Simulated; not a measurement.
## OCH3 on Al(110), shortbridge start, 2x2 cell: photoemission fingerprints

Aim: how the adsorbate changes the work function, the valence spectrum and the core levels in OCH3 on Al(110), shortbridge start, 2x2 cell.

Method: DFT, PBE, plane-wave PAW, default files, scalar-relativistic.

## 1. Set-up

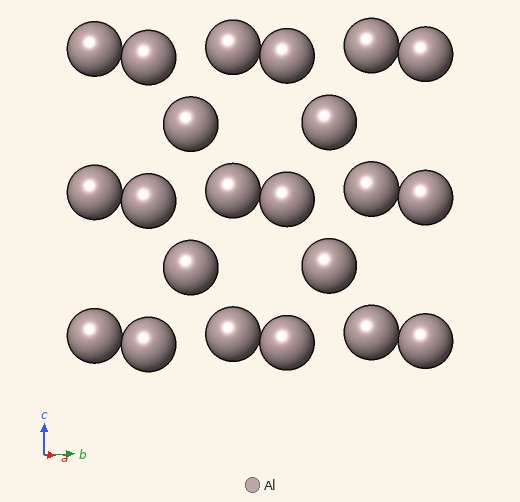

The starting structure, seen from the side, with the c axis up (aluminium light grey). 1×2×1 cells are drawn. Some periodic images of atoms are drawn too.

The cell holds 5 atoms: 5 Al. Its edges and angles: a = 4.040 Å, b = 2.857 Å, c = 20.713 Å, α = 90.0°, β = 90.0°, γ = 90.0°. It derives from Al. Vacuum lies along c.

As a file:

```cif
data_structure
_symmetry_space_group_name_H-M 'P 1'
_symmetry_Int_Tables_number 1
_cell_length_a 4.0400
_cell_length_b 2.8567
_cell_length_c 20.7134
_cell_angle_alpha 90.000
_cell_angle_beta 90.000
_cell_angle_gamma 90.000
_cell_volume 239.06
loop_
_atom_site_label
_atom_site_type_symbol
_atom_site_fract_x
_atom_site_fract_y
_atom_site_fract_z
_atom_site_occupancy
Al1 Al 0.00000 0.00000 0.63792 1
Al2 Al 0.50000 0.50000 0.56896 1
Al3 Al 0.00000 0.00000 0.50000 1
Al4 Al 0.50000 0.50000 0.43104 1
Al5 Al 0.00000 0.00000 0.36208 1
```

## 2. The clean face

The clean face is the reference for what the added atoms change.

input.yaml

```yaml
crystal:
  lattice:
    - [4.04, 0.0, 0.0]
    - [0.0, 2.856711396, 0.0]
    - [0.0, 0.0, 20.713422792]
  atoms:
    - { symbol: Al, position: [0.0, 0.0, 0.637915951] }
    - { symbol: Al, position: [0.5, 0.5, 0.568957975] }
    - { symbol: Al, position: [0.0, 0.0, 0.5] }
    - { symbol: Al, position: [0.5, 0.5, 0.431042025] }
    - { symbol: Al, position: [0.0, 0.0, 0.362084049] }
kpoints:
  mp_grid: { grid: [10, 14, 1] }
scf:
  occupations: { method: fermi_dirac, width: 0.05 }
  n_extra_bands: 12
hamiltonian:
  xc: pbe
  pseudopotentials: { kind: paw }
output:
  forces: true
  write_potential: true
  volumetric_format: []
  dos:
    projected: true
    de: 0.05
    e_range: [-30, 12]
    method: { smearing: { sigma: 0.1, scheme: gaussian } }
efield:
  axis: 3
  dipole_correction: true
relax:
  f_tol: 0.03
  max_steps: 50
  constraints: [{ sites: [2, 3, 4] }]
```

The run is started by

```sh
$ dft run input.yaml --threads 4 --pin off --max-ram 12288MiB --backend cpu --events-out ev --progress --plain --runs-dir out
```

Numbers of over 12 decimals in the logs are rounded to 6 here.

What it wrote:

```text
scf.n_extra_bands = 12 over 8 filled bands (N_el = 15.0): the run solves 20 bands
Engine: dft, aarch64-unknown-linux-gnu
Pseudopotentials: kind: paw
Pseudopotential: Al, paw, valence charge 3, recommended cutoff 420 eV (normal), Al.paw
Functional definition: PBE
  parameter kappa = 0.804
  parameter beta = 0.066725
  exchange = pbe_x(kappa = kappa, mu = beta*pi^2/3)
  correlation = pbe_c(beta = beta)
Crystal: 5 atoms, lattice volume = 239.056 Å³
Basis set: ecut = 420 eV, 4701 PW (Γ), exchange–correlation on 60×40×288 points (8 copies of the dense FFT grid, shifted against one another)
Bands: 20, of which v1, the nominal top of the filled ones, is band 8 counted from 1 (7 counted from 0)
Symmetry: 4 space group operations
k-points: 48 of 140
Non-local potential: Al, projectors of the file, l = 0: 2, l = 1: 2, l = 2: 1
PAW form: soft (Blöchl's): semilocal exchange-correlation on the pseudo side does not see the compensation charge
PAW one-centre angular grid: Al, 110 points (default); XC on 64 Gauss nodes
Initial density: superposition of atomic densities (neutral atoms: chi_scale 0, normalization atom), corrected by the library's trained network
Initial wavefunctions: pseudopotential atomic-orbital guess
Functional: x = pbe(κ = 0.804, μ = 0.219515), c = pbe(β = 0.066725)
SCF iter   1: F=—  HF=-2686.119539 eV  |F-HF|=—  |Δ(HF+E_count)|=         —  Δρ=1.16e-3  dr2=7.16e-3  ethr=1.77e-3  p=0.000 e·Å  D=2.50e-14 V/Å  ΔV_dip=-0.00 eV  dr2_dipole=3.52e-9  V_vac-E_F(+/−)=3.93/3.93 eV  ⟨swp⟩=8.6  Hψ=6964  notcnv=0  defer=47
efield: sawtooth ramp at fractional position 0.9500 (placed from the atoms, in the widest stretch of the axis that holds none; the zero of the levels goes with the place), width 0.1000; the density the first Hamiltonian is built on has a dipole p = 0.000 e·Å; the dipole correction subtracts the counter field D = 2.50e-14 V/Å, which shifts the + side's vacuum level by -0.00 eV against the − side's; the planar-averaged density in the ramp window peaks in size at 6.9e-5 e/Å³
preconditioner: auto → LDOS  [metal: Δε(μ)=0.082 eV  Ē_g=8.169 eV  σ=0.050 eV  W_gap=0.37  n_scr=20 (ndim 8)  ℏωp=9.3 eV  f_vac=0.499  D(μ)=1.21/eV (n_scr^D=6)  β→1.0]
SCF iter   2: F=—  HF=-2686.120031 eV  |F-HF|=—  |Δ(HF+E_count)|=   4.92e-4  Δρ=3.15e-4  dr2=1.13e-3  ethr=4.77e-5  p=0.000 e·Å  D=2.54e-6 V/Å  ΔV_dip=-0.00 eV  dr2_dipole=2.11e-8  V_vac-E_F(+/−)=3.91/3.91 eV  ⟨swp⟩=3.1  Hψ=2027  notcnv=0  defer=195
SCF iter   3: F=—  HF=-2686.120002 eV  |F-HF|=—  |Δ(HF+E_count)|=   2.91e-5  Δρ=1.07e-4  dr2=3.22e-4  ethr=7.50e-6  p=0.000 e·Å  D=3.57e-6 V/Å  ΔV_dip=-0.00 eV  dr2_dipole=6.88e-9  V_vac-E_F(+/−)=3.94/3.94 eV  ⟨swp⟩=1.9  Hψ=959  notcnv=0  defer=195
iter 4 did not close the SCF: its close was put off for the readings that it lacked (scf_convergence_deferred on its scf_iter line)
SCF iter   4: F=-2686.119968 eV  HF=-2686.119979 eV  |F-HF|=1.07e-5  |Δ(HF+E_count)|=   2.34e-5  Δρ=4.16e-5  dr2=1.68e-5  ethr=2.15e-6  p=0.000 e·Å  D=1.81e-7 V/Å  ΔV_dip=-0.00 eV  dr2_dipole=4.38e-10  V_vac-E_F(+/−)=3.93/3.93 eV  ⟨swp⟩=1.5  Hψ=871  notcnv=0  defer=195
iter 5 did not close the SCF: its close was put off for the readings that it lacked (scf_convergence_deferred on its scf_iter line)
SCF iter   5: F=-2686.119977 eV  HF=-2686.119977 eV  |F-HF|=2.89e-7  |Δ(HF+E_count)|=   1.55e-6  Δρ=1.11e-5  dr2=8.88e-7  ethr=1.12e-7  p=-0.000 e·Å  D=-7.37e-8 V/Å  ΔV_dip=0.00 eV  dr2_dipole=9.14e-13  V_vac-E_F(+/−)=3.93/3.93 eV  ⟨swp⟩=2.0  Hψ=983  notcnv=0  defer=195
SCF iter   6: F=-2686.119977 eV  HF=-2686.119977 eV  |F-HF|=8.60e-9  |Δ(HF+E_count)|=   1.55e-7  Δρ=1.70e-6  dr2=2.52e-8  ethr=5.92e-9  p=0.000 e·Å  D=1.23e-8 V/Å  ΔV_dip=-0.00 eV  dr2_dipole=2.39e-11  V_vac-E_F(+/−)=3.93/3.93 eV  ⟨swp⟩=13.7  Hψ=6762  notcnv=0
SCF 1 converged in 6 iterations: F = -2686.119977 eV  dr2 = 2.52e-8
  greatest PAW one-centre occupation: 0.486 electrons in one spin orbital (limit 2), on the Al atom at site 0 (counted from 0), in its partial waves of l = 0
relax step   1: F+E_penalty+E_count = -2686.11997722 eV  Δ(F+E_penalty+E_count) = +0.000e0 eV  max|allowed force component| = 2.312e-1 eV/Å  Δτ_max = 0.0000 Å  (6 SCF iters, dr2 threshold 2.25e-5 eV, accepted)
Initial density: handed on by an earlier stage of this run
Initial wavefunctions: those handed on with the density
iter 1 solved again at ethr=8.52e-5 eV; its pass at ethr=3.10e-3 eV (dr2=1.28e-2 eV) is discarded
SCF iter   1: F=—  HF=-2686.130650 eV  |F-HF|=—  |Δ(HF+E_count)|=         —  Δρ=1.25e-3  dr2=1.80e-2  ethr=8.52e-5  p=0.000 e·Å  D=4.06e-9 V/Å  ΔV_dip=-0.00 eV  dr2_dipole=3.64e-4  V_vac-E_F(+/−)=3.95/3.95 eV  ⟨swp⟩=2.2  Hψ=4997  notcnv=0  defer=211
efield: sawtooth ramp at fractional position 0.9500 (handed on by an earlier solve), width 0.1000; the density the first Hamiltonian is built on has a dipole p = 0.000 e·Å; the dipole correction subtracts the counter field D = 4.06e-9 V/Å, which shifts the + side's vacuum level by -0.00 eV against the − side's; the planar-averaged density in the ramp window peaks in size at 1.9e-6 e/Å³
eigensolver tolerance schedule calibrated: the retry pair's looser diagonalisation under-reported the residual by θ = 0.29 (0.19/decade); ethr = c·dr2/N_el runs at the constant in force after the calibration composes with the one it found (an armed cap, an earlier calibration), c = 2.9e-2
preconditioner: auto → LDOS  [metal: Δε(μ)=0.035 eV  Ē_g=8.217 eV  σ=0.050 eV  W_gap=0.17  n_scr=20 (ndim 8)  ℏωp=9.3 eV  f_vac=0.505  D(μ)=1.21/eV (n_scr^D=6)  β→1.0]
SCF iter   2: F=—  HF=-2686.129949 eV  |F-HF|=—  |Δ(HF+E_count)|=   7.00e-4  Δρ=9.30e-4  dr2=1.38e-2  ethr=3.48e-5  p=0.004 e·Å  D=3.35e-3 V/Å  ΔV_dip=-0.07 eV  dr2_dipole=3.40e-5  V_vac-E_F(+/−)=3.86/3.93 eV  ⟨swp⟩=2.1  Hψ=1500  notcnv=0  defer=211
SCF iter   3: F=—  HF=-2686.127578 eV  |F-HF|=—  |Δ(HF+E_count)|=   2.37e-3  Δρ=1.44e-4  dr2=3.76e-4  ethr=2.67e-5  p=-0.002 e·Å  D=-1.15e-3 V/Å  ΔV_dip=0.02 eV  dr2_dipole=1.05e-4  V_vac-E_F(+/−)=3.96/3.94 eV  ⟨swp⟩=2.4  Hψ=1300  notcnv=0  defer=211
SCF iter   4: F=—  HF=-2686.127764 eV  |F-HF|=—  |Δ(HF+E_count)|=   1.86e-4  Δρ=4.88e-5  dr2=3.88e-5  ethr=7.25e-7  p=-0.001 e·Å  D=-4.56e-4 V/Å  ΔV_dip=0.01 eV  dr2_dipole=1.78e-5  V_vac-E_F(+/−)=3.95/3.94 eV  ⟨swp⟩=2.4  Hψ=1279  notcnv=0  defer=211
SCF iter   5: F=-2686.127766 eV  HF=-2686.127766 eV  |F-HF|=2.83e-7  |Δ(HF+E_count)|=   1.84e-6  Δρ=9.88e-6  dr2=4.35e-7  ethr=6.45e-9  p=-0.001 e·Å  D=-7.66e-4 V/Å  ΔV_dip=0.02 eV  dr2_dipole=2.08e-10  V_vac-E_F(+/−)=3.96/3.94 eV  ⟨swp⟩=14.7  Hψ=7005  notcnv=0
SCF 2 converged in 5 iterations: F = -2686.127766 eV  dr2 = 4.35e-7
  greatest PAW one-centre occupation: 0.486 electrons in one spin orbital (limit 2), on the Al atom at site 4 (counted from 0), in its partial waves of l = 0
relax step   2: F+E_penalty+E_count = -2686.12776637 eV  Δ(F+E_penalty+E_count) = -7.789e-3 eV  max|allowed force component| = 7.217e-2 eV/Å  Δτ_max = 0.1059 Å  (5 SCF iters, dr2 threshold 3.34e-6 eV, accepted)
SCF iter   1: F=—  HF=-2686.129498 eV  |F-HF|=—  |Δ(HF+E_count)|=         —  Δρ=3.89e-4  dr2=1.83e-3  ethr=1.05e-4  p=-0.001 e·Å  D=-7.66e-4 V/Å  ΔV_dip=0.02 eV  dr2_dipole=4.94e-5  V_vac-E_F(+/−)=3.95/3.94 eV  ⟨swp⟩=2.9  Hψ=2610  notcnv=0  defer=206
efield: sawtooth ramp at fractional position 0.9500 (handed on by an earlier solve), width 0.1000; the density the first Hamiltonian is built on has a dipole p = -0.001 e·Å; the dipole correction subtracts the counter field D = -7.66e-4 V/Å, which shifts the + side's vacuum level by +0.02 eV against the − side's; the planar-averaged density in the ramp window peaks in size at 1.8e-6 e/Å³
preconditioner: auto → LDOS  [metal: Δε(μ)=0.084 eV  Ē_g=8.183 eV  σ=0.050 eV  W_gap=0.40  n_scr=20 (ndim 8)  ℏωp=9.3 eV  f_vac=0.502  D(μ)=1.20/eV (n_scr^D=6)  β→1.0]
SCF iter   2: F=—  HF=-2686.129417 eV  |F-HF|=—  |Δ(HF+E_count)|=   8.14e-5  Δρ=2.93e-4  dr2=1.80e-3  ethr=1.22e-5  p=-0.002 e·Å  D=-1.87e-3 V/Å  ΔV_dip=0.04 eV  dr2_dipole=4.84e-5  V_vac-E_F(+/−)=3.98/3.94 eV  ⟨swp⟩=2.5  Hψ=1768  notcnv=0  defer=206
SCF iter   3: F=—  HF=-2686.129141 eV  |F-HF|=—  |Δ(HF+E_count)|=   2.75e-4  Δρ=4.24e-5  dr2=3.10e-5  ethr=1.20e-5  p=-0.001 e·Å  D=-5.50e-4 V/Å  ΔV_dip=0.01 eV  dr2_dipole=7.82e-6  V_vac-E_F(+/−)=3.95/3.94 eV  ⟨swp⟩=1.9  Hψ=909  notcnv=0  defer=206
SCF iter   4: F=—  HF=-2686.129349 eV  |F-HF|=—  |Δ(HF+E_count)|=   2.08e-4  Δρ=2.29e-5  dr2=9.90e-6  ethr=2.07e-7  p=-0.001 e·Å  D=-6.30e-4 V/Å  ΔV_dip=0.01 eV  dr2_dipole=1.38e-6  V_vac-E_F(+/−)=3.95/3.94 eV  ⟨swp⟩=2.3  Hψ=1063  notcnv=0  defer=206
SCF iter   5: F=—  HF=-2686.129348 eV  |F-HF|=—  |Δ(HF+E_count)|=   1.23e-6  Δρ=6.53e-6  dr2=4.98e-7  ethr=6.60e-8  p=-0.001 e·Å  D=-6.02e-4 V/Å  ΔV_dip=0.01 eV  dr2_dipole=1.82e-8  V_vac-E_F(+/−)=3.95/3.94 eV  ⟨swp⟩=1.5  Hψ=862  notcnv=0  defer=206
SCF iter   6: F=-2686.129348 eV  HF=-2686.129348 eV  |F-HF|=1.70e-8  |Δ(HF+E_count)|=   7.66e-8  Δρ=1.76e-6  dr2=2.95e-8  ethr=6.67e-10  p=-0.001 e·Å  D=-5.95e-4 V/Å  ΔV_dip=0.01 eV  dr2_dipole=1.42e-9  V_vac-E_F(+/−)=3.95/3.94 eV  ⟨swp⟩=14.2  Hψ=6282  notcnv=0
SCF 3 converged in 6 iterations: F = -2686.129348 eV  dr2 = 2.95e-8
relax step   3: F+E_penalty+E_count = -2686.12934829 eV  Δ(F+E_penalty+E_count) = -1.582e-3 eV  max|allowed force component| = 9.191e-3 eV/Å  Δτ_max = 0.0261 Å  (6 SCF iters, accepted)
NSCF: frozen V_eff on 48 k-points
the search or the solves at the SCF's close seem to have found levels that the self-consistency loop had missed (the run counts 1). By its estimate they hold under 1e-12 electrons; where the run keeps them, the occupations were computed again with them
WARN: The output density's exchange-correlation potential varies sharply where the density is thin. Do not read a vacuum level from v_tot or v_xc, or from such a field of the output density. On a cell that repeats whose density bears no net charge and no dipole along the vacuum's axis use v_es (v_loc + v_h of the components); under efield.dipole_correction with no amplitude use v_es + v_field, which holds any externa [...]
SCF converged after 6 iterations
Free energy (F): -2686.129348 eV
Harris-Foulkes:  -2686.129348 eV  (|F-HF|=1.70e-8)
Internal energy: -2686.118474 eV  (E = F + TS)
E sigma→0 (E₀):  -2686.123911 eV
Entropy (-TS):   -0.010874 eV (-2.175 meV/atom)
Fermi energy:    0.254137 eV
Dipole field:    D = -0.000641 V/Å  (p = -0.000847 e·Å, saw-weighted, corrected)
Work function:   Φ+ = 3.9512 eV   Φ− = 3.9379 eV
Levels:          The Fermi level and band energies are counted from a zero that moves with the ramp; work functions are not
--- Per-component energies (eV) ---
  E_band       = -58.500525
  E_kinetic    = 107.408944
  E_local      = -2547.551007  (includes V_loc(G=0)·N_el)
  E_nonlocal   = 52.624563
  E_hartree    = 1243.384497
  E_xc         = -194.795620
  E_vxc        = -139.536822  (∫ρ·V_xc dr)
  E_paw        = -2336.535294  (= ΣΔE_a)
  E_vpaw       = -18.210691  (= ΣTr[D̂ρ^β])
  E_aug_tail   = -0.000011  (compensation charges beyond the density's cutoff)
  E_efield     = 0.000000  (sawtooth field / dipole correction)
  E_vefield    = -0.000167  (∫n·V_field dr)
  E_ewald      = 989.345453
  E_smearing   = -0.010874  (= −TS)
  E_closure    = -0.000000  (closes the sum)
  Σ components = -2686.129348   (vs F -2686.129348, Δ=0.00e0)
--- Forces (eV/Å), atoms counted from 1 ---
  atom   1  Al     0.00000000     0.00000000    -0.00053782
  atom   2  Al     0.00000000     0.00000000     0.00919118
  atom   3  Al     0.00000000     0.00000000    -0.15477733
  atom   4  Al     0.00000000     0.00000000    -0.07206193
  atom   5  Al     0.00000000     0.00000000     0.21816858
  max |Σ_I F_I| component: 1.73e-5 eV/Å
--- Band table (eV; the first three rows and the last of 48) ---
  k-point 0: bands = [... 4 lower, -2.2390, -0.8325, -0.6061, -0.5440, 0.9600, 1.9611, 2.2686, 3.5593, ... 8 higher]
  k-point 1: bands = [... 4 lower, -2.1544, -0.7464, -0.5216, -0.4605, 1.0451, 2.0457, 2.3444, 3.6160, ... 8 higher]
  k-point 2: bands = [... 4 lower, -1.9010, -0.5003, -0.2680, -0.2159, 1.2936, 2.2995, 2.4112, 2.5290, ... 8 higher]
  k-point 47: bands = [... 4 lower, -2.4293, -2.4273, -2.2389, -1.1171, -0.5273, 0.5844, 0.9245, 1.0878, ... 8 higher]
--- Relaxed structure (3 steps of the walk, 3 accepted, 0 SCFs on fresh bases) ---
  F+E_penalty+E_count = -2686.12934829 eV   max|allowed force component| = 9.191e-3 eV/Å
  atoms:
    - { symbol: Al, position: [0.0, 0.0, 0.634066] }
    - { symbol: Al, position: [0.5, 0.5, 0.568595] }
    - { symbol: Al, position: [0.0, 0.0, 0.5] }
    - { symbol: Al, position: [0.5, 0.5, 0.431042] }
    - { symbol: Al, position: [0.0, 0.0, 0.362084049] }
```

Run time: 14 s. Hardware: 4 threads of Arm Neoverse V1, shared host; peak memory 0.49 GiB; 53 s of CPU time.

Relaxation path:

| step | energy less that of the first step (eV) | largest force component (eV/Å) |
| --- | --- | --- |
| 1 | 0.0000 | 0.2312 |
| 2 | -0.0078 | 0.0722 |
| 3 | -0.0094 | 0.0092 |

The run keeps the 4 symmetry operations that it works with, so distortions that break them were not tested.

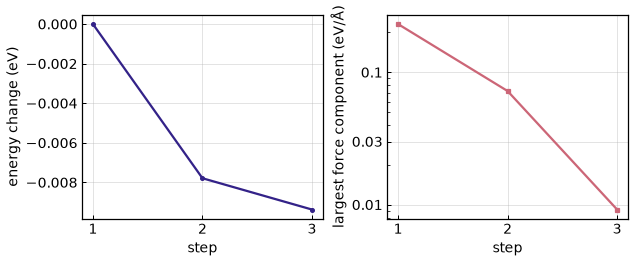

Energy and largest force along the relaxation.

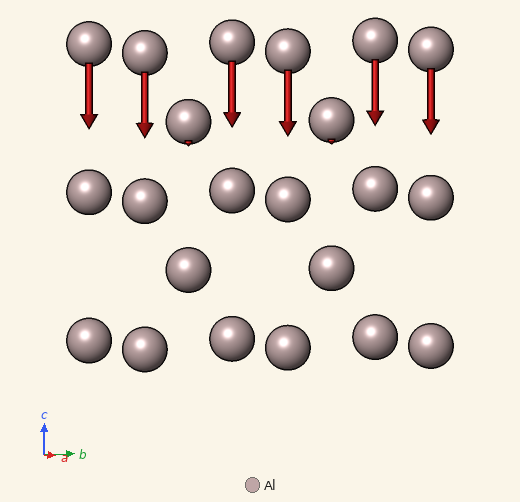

Displacements in the relaxation, exaggerated; the longest in the cell stands for 0.08 Å. 1×2×1 cells are drawn. Some periodic images of atoms are drawn too.

The atoms that moved most (Å):

| atom | dx | dy | dz | length |
| --- | --- | --- | --- | --- |
| Al1 | 0.000 | 0.000 | -0.080 | 0.080 |
| Al2 | 0.000 | 0.000 | -0.008 | 0.008 |

Final coordinates:

```cif
data_structure
_symmetry_space_group_name_H-M 'P 1'
_symmetry_Int_Tables_number 1
_cell_length_a 4.0400
_cell_length_b 2.8567
_cell_length_c 20.7134
_cell_angle_alpha 90.000
_cell_angle_beta 90.000
_cell_angle_gamma 90.000
_cell_volume 239.06
loop_
_atom_site_label
_atom_site_type_symbol
_atom_site_fract_x
_atom_site_fract_y
_atom_site_fract_z
_atom_site_occupancy
Al1 Al 0.00000 0.00000 0.63407 1
Al2 Al 0.50000 0.50000 0.56860 1
Al3 Al 0.00000 0.00000 0.50000 1
Al4 Al 0.50000 0.50000 0.43104 1
Al5 Al 0.00000 0.00000 0.36208 1
```

This step gave:

| Quantity | Value |
| --- | --- |
| free energy | -2686.1293 eV |
| energy at zero smearing | -2686.1239 eV |
| smearing term TS | 0.01087 eV |
| Fermi energy | 0.2541 eV |
| symmetry operations | 4 |
| zero of energy | Fermi level |
| share of occupied states in no projected shell | 0.0158 of the occupied states in the window |
| DOS at the Fermi level | 1.192 states/eV/cell |
| work function, upper face | 3.951 eV |
| work function, lower face | 3.938 eV |

This run's widths, added to any smearing of the DOS itself: Gaussian 0.35 eV, Lorentzian 0.2 eV plus 0.05 an eV of depth. The intensity by binding energy, zero at the Fermi level; values in % of the maximum within 13 eV:

| binding energy (eV) | 21.2 eV | 40.8 eV | 60 eV | 1486.7 eV | 5414.7 eV |
| --- | --- | --- | --- | --- | --- |
| -1 | 3.60 | 3.46 | 3.43 | 3.61 | 3.58 |
| 0 | 40.7 | 39.9 | 39.5 | 42.0 | 42.1 |
| 1 | 91.8 | 89.9 | 89.7 | 90.4 | 89.1 |
| 2 | 97.5 | 98.4 | 98.8 | 87.2 | 81.7 |
| 3 | 97.2 | 92.3 | 91.8 | 96.6 | 95.2 |
| 4 | 72.8 | 65.1 | 63.8 | 80.0 | 82.0 |
| 5 | 77.5 | 66.9 | 65.2 | 88.2 | 91.5 |
| 6 | 69.8 | 59.5 | 57.8 | 78.6 | 81.1 |
| 7 | 49.5 | 40.9 | 39.9 | 55.4 | 56.8 |
| 8 | 46.3 | 37.3 | 36.3 | 53.6 | 55.8 |
| 9 | 34.2 | 26.3 | 25.6 | 41.3 | 43.6 |
| 10 | 24.2 | 17.8 | 17.3 | 31.6 | 34.4 |
| 11 | 8.27 | 6.11 | 5.87 | 11.3 | 12.4 |
| 12 | - | 1.95 | 1.88 | 3.16 | 3.40 |

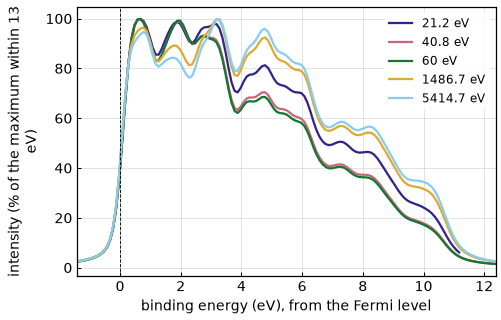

Intensity, plotted against binding energy.

The planar mean, electrostatic potential oscillates, so the rows of the table below give means over windows of 2 Å about each position, cut where the curve ends. Its maxima inside the range that stand out by 2 % of the span (Å: eV): 8.9: -4.24, 10.4: -4.28, 11.8: -4.38. Its minima: 8.2: -5.26, 9.6: -5.28, 11.1: -5.35, 12.5: -5.78.

From the Fermi level. Planar mean, electrostatic potential against z; means over each step:

| z (Å) | planar mean, electrostatic potential (eV) |
| --- | --- |
| 0 | 3.94 |
| 2 | 3.94 |
| 4 | 3.92 |
| 6 | 2.21 |
| 8 | -4.28 |
| 10 | -4.75 |
| 12 | -4.98 |
| 14 | -0.0800 |
| 16 | 3.88 |
| 18 | 3.95 |
| 20 | 3.95 |

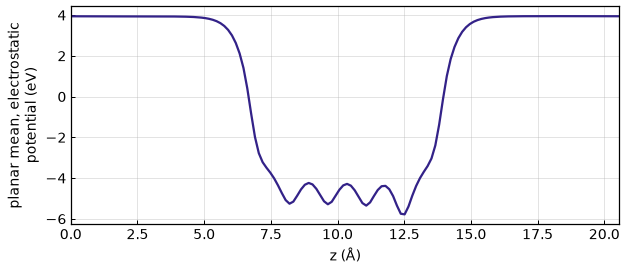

Planar mean, electrostatic potential against z.

Recipe: projected DOS times atomic cross section and asymmetry factor (unpolarised light, 54.7° from the beam), occupied states only, Fermi edge at 300 K, a Lorentzian width of 0.2 eV growing by 0.05 eV per eV of binding energy, and a resolution of 0.35 eV. Each atom is damped by exp[−depth/(λ cos θ)], θ = 75° from the normal, λ from the universal curve. Curves are cut 10 eV under the photon energy, above any shell that the free atom's threshold puts out of reach, or at the lower edge of the window: 11.2 eV at 21.2 eV, 12.4 eV at 40.8 eV, 12.4 eV at 60 eV, 12.4 eV at 1486.7 eV and 12.4 eV at 5414.7 eV. Matrix elements of the solid and inelastic losses aren't modelled, nor non-dipole terms, which matter above 3 keV.

Share of each shell in the spectrum's area (%), by photon energy:

| shell | 21.2 eV | 40.8 eV | 60 eV | 1486.7 eV | 5414.7 eV |
| --- | --- | --- | --- | --- | --- |
| Al 3s | 53.6 | 45.5 | 41.7 | 81.8 | 93.7 |
| Al 3p | 46.4 | 54.5 | 58.3 | 18.2 | 6.3 |

The DOS is smeared over a finite mesh, so a small value at the Fermi level depends on both. At the Fermi level the DOS is 1.19 states/eV a cell, and on the broadened curves Al 3p holds 66 % of the total there.

[end of part 1 of 4]

[Logs are printed without paths, hosts, clocks, repeated set-up lines and the standing remarks that a program may print on its own settings, such as how far it seeks lower states.]

[Hosts, paths, dates, database ids (printed as entryN), source tags and the programs' standing remarks are cut or masked in the printed files.]

[Maps of the electrostatic potential energy from the program leave out the sawtooth potential of an applied field or a dipole correction, so their vacuum need not be flat; work functions include it.]
